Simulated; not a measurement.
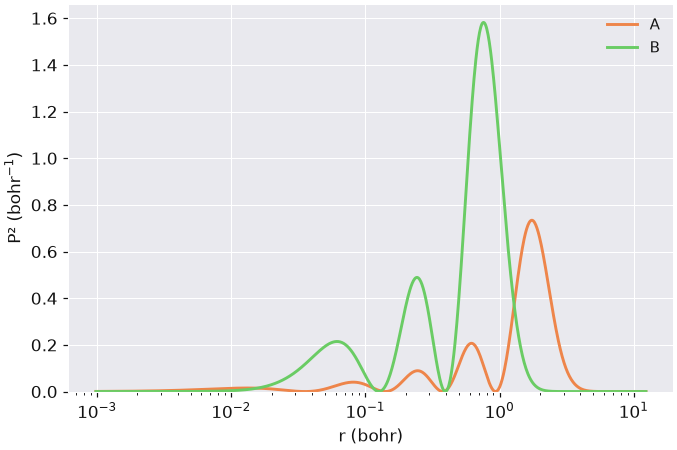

System: the antimony ion Sb³⁺, configuration [Kr] 4d9 5s2 6s1 (high spin). The calculation used the in-house radial solver at this level: scalar-relativistic Kohn-Sham, PBE, spin-polarised, spherical densities, point nucleus.

The plot shows the radial probability densities P² of 4p up and 5s up.

### Which curve belongs to which orbital?

A is 5s up; B is 4p up. 4p up: outer maximum at 0.760 bohr, ⟨r⟩ = 0.844 bohr, 2 nodes, eigenvalue −143.9 eV; 5s up: outer maximum at 1.74 bohr, ⟨r⟩ = 1.92 bohr, 4 nodes, eigenvalue −45.2 eV.

Cost: the run behind this took 0.32 s (wall time) on one thread (processor not recorded).
